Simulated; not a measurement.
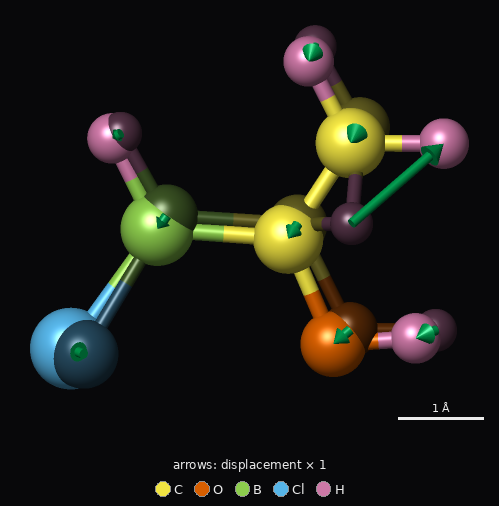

This is a relaxation of C$_{2}$H$_{4}$BClO. The starting structure is drawn faded, the final one solid; green arrows show the displacements, at their true length. The two geometries are superimposed by the best rigid fit.

Style: ball-and-stick. Shown at a tilt.

The run was meant to prepare an end point of a later path (hydrogen shift) calculation, from a guessed geometry; whether the relaxed structure still is that end point isn't judged here.

Level of theory: RKS BLYP-D4/def2-SVP. (no spin polarisation; force threshold 0.02 eV/Å; at most 50 steps)

Q: Which element moves most?

A: Hydrogen: up to 1.58 Å, against 0.38 Å for carbon.

Q: Describe the change and its energy.

A: Over 20 accepted moves (21 points after the start) the energy falls by 5.020 eV. The largest force component goes from 3.6 to 0.013 eV/Å. The line search rejected the trial step at point 9 of the run, counted from 0. An H atom moves most after the best rigid fit: 1.58 Å. Largest moves by element: H 1.58 Å, C 0.38 Å, Cl 0.28 Å, O 0.26 Å, B 0.19 Å. Some distances before and after: C–H 1.090 → 2.171 Å, C–H 1.484 → 1.104 Å, B–Cl 1.914 → 1.763 Å, B–H 1.135 → 1.208 Å. Bonds break, among them: C–H (1.09 → 2.17 Å). Bond angles that change, for instance: C–O–H 116.9° → 109.0°, C–B–Cl 117.2° → 121.5°, C–C–O 120.5° → 123.9°.

The BLYP-D4/def2-SVP relaxation behind this (9 atoms in its input) took 27 s of wall time on 2 threads of Intel Xeon Platinum 8581C (Emerald Rapids), with a peak memory of 0.17 GiB. The command was `dft run input.yaml --threads 2 --pin off --max-ram 3072MiB --backend cpu --events-out ev --progress --plain --runs-dir out`. The host was shared, so the time is rough. The program was a development build.
